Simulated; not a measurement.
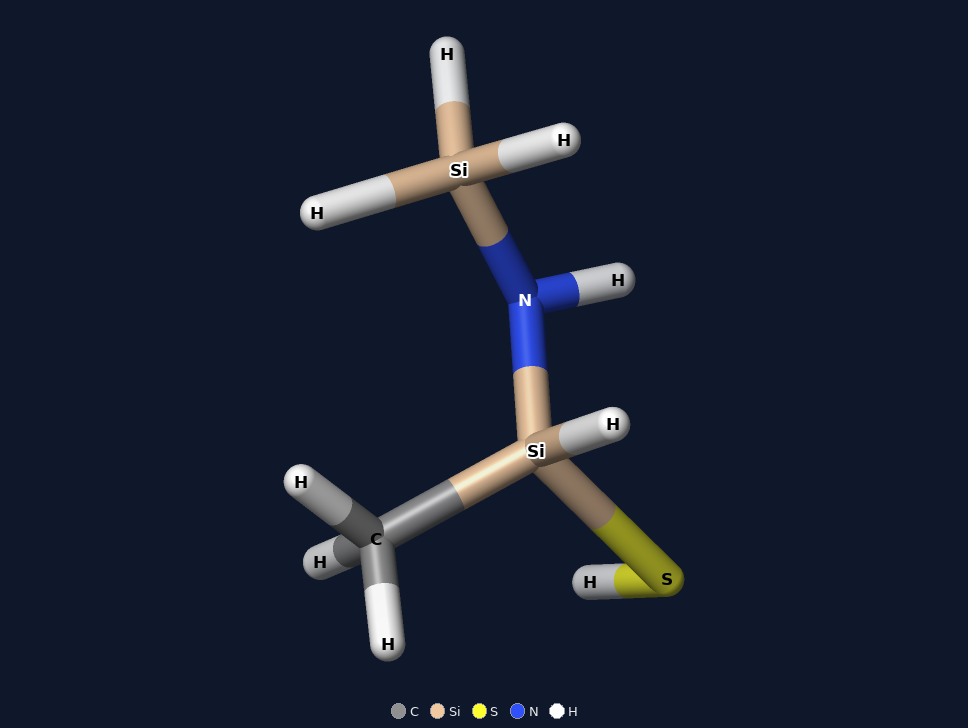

The picture shows the input geometry.

Input file:

```yaml
crystal:
  periodic: [false, false, false]
  atoms:
    - {symbol: C, position_ang: [-1.399600, 1.155500, 0.022500]}
    - {symbol: Si, position_ang: [-0.017700, 0.326900, 0.765700]}
    - {symbol: S, position_ang: [-0.618200, -0.378000, 2.687300]}
    - {symbol: N, position_ang: [0.510200, -1.074900, -0.044500]}
    - {symbol: Si, position_ang: [1.350100, -0.737600, -1.438300]}
    - {symbol: H, position_ang: [-1.777600, 2.053100, 0.633800]}
    - {symbol: H, position_ang: [-2.277600, 0.532900, -0.114700]}
    - {symbol: H, position_ang: [-1.162400, 1.628100, -0.980000]}
    - {symbol: H, position_ang: [1.162700, 1.230100, 0.990100]}
    - {symbol: H, position_ang: [-1.555800, -1.192900, 2.294500]}
    - {symbol: H, position_ang: [0.993400, -1.647500, 0.606900]}
    - {symbol: H, position_ang: [2.628900, -0.070200, -0.990200]}
    - {symbol: H, position_ang: [0.512300, 0.153300, -2.352000]}
    - {symbol: H, position_ang: [1.638400, -2.007800, -2.052200]}
basis:
  gaussian: {orbitals: def2-SVP}
hamiltonian: {xc: pbe, dispersion: d4}
relax: {f_tol: 0.03, max_steps: 200}
```

It was started with:

```sh
dft run in.yaml --threads 2 --pin off --events-out ev --progress --plain --max-ram 22528MiB --backend cpu
```

Result (its end):

```
mean field -29239.71534377 eV, -1074.5397194925 hartree, gradient 8.3e-6 eV, S^2 0.000000; 1 other end points of the search recorded, 0 dependent functions left out
the calculation of the forces begins
reference -29239.71538567 eV, -1074.5397210326 hartree; 33, 33 occupied and 94, 94 virtual orbitals, 1449 factors
Total energy: -29240.08657663 eV, -1074.5533620486 hartree
Atom 0 at    -1.276423     1.275684    -0.051160 Å, force     0.020879     0.001597     0.024619 eV/Å
Atom 1 at    -0.034383     0.460234     1.100766 Å, force    -0.000027    -0.007915    -0.003456 eV/Å
Atom 2 at    -0.988138    -0.617044     2.725954 Å, force    -0.018881    -0.024869    -0.028709 eV/Å
Atom 3 at     1.000743    -0.629480     0.197444 Å, force     0.002905     0.007142     0.008797 eV/Å
Atom 4 at     1.244876    -0.864379    -1.523619 Å, force    -0.000711     0.004980     0.004681 eV/Å
Atom 5 at    -1.951828     1.916125     0.549692 Å, force    -0.007703     0.010332     0.009681 eV/Å
Atom 6 at    -1.894562     0.525533    -0.582908 Å, force    -0.008233    -0.018491    -0.006758 eV/Å
Atom 7 at    -0.776848     1.912749    -0.808800 Å, force     0.006710     0.003896    -0.007627 eV/Å
Atom 8 at     0.740138     1.503067     1.862512 Å, force     0.005812     0.009992    -0.006691 eV/Å
Atom 9 at    -1.599600    -1.513509     1.898172 Å, force     0.006466     0.014217     0.024183 eV/Å
Atom 10 at     1.609781    -1.196084     0.801265 Å, force    -0.015465     0.015679    -0.021426 eV/Å
Atom 11 at     2.592907    -0.380843    -2.000701 Å, force    -0.004906    -0.002713     0.002133 eV/Å
Atom 12 at     0.178593    -0.097697    -2.252213 Å, force     0.010273    -0.007666     0.003542 eV/Å
Atom 13 at     1.141843    -2.323356    -1.887505 Å, force     0.002881    -0.006182    -0.002969 eV/Å
Dipole moment:     0.000674    -0.048143    -0.247499 e Å
```

Time and hardware: the run behind this (14 atoms in its input) took 43 s of wall time on 2 threads of AMD EPYC 7R13. The host was shared with other jobs. The program was a development build.
